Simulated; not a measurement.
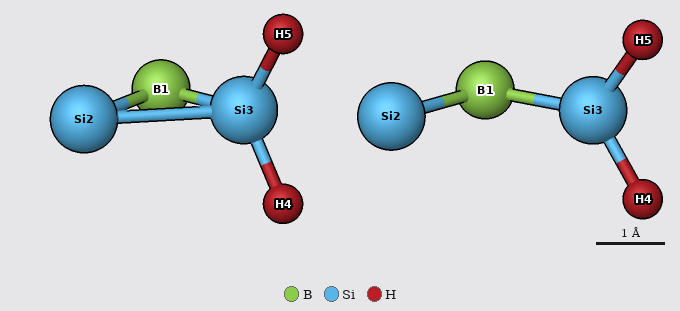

Two geometries of BSi₂H₂ (multiplicity 2), drawn at one scale. One is the start of a relaxation, the other its converged end. The picture is a ball-and-stick view, seen at a tilt.

Theory: UKS PBE-D4/def2-SVP. Set-up: force threshold 0.03 eV/Å; at most 250 steps.

Which of the two is the end point?

The right one is the relaxed one. Si2 moves most after the best rigid fit: 0.50 Å. Largest moves by element: Si 0.50 Å, H 0.30 Å, B 0.24 Å. Among the contacts that change: Si2–Si3 2.403 → 2.997 Å, B1–Si3 1.596 → 1.874 Å, B1–Si2 1.852 → 1.885 Å. Bond angles that change, for instance: Si2–B1–Si3 88.0° → 105.7°, H4–Si3–H5 122.8° → 110.6°, B1–Si3–H4 118.5° → 124.7°. After 5 geometry steps the energy has fallen by 1.640 eV. The largest force component goes from 8.9 to 0.0083 eV/Å. Cost: 10 s on 2 threads of Arm Neoverse V2, on a shared host.
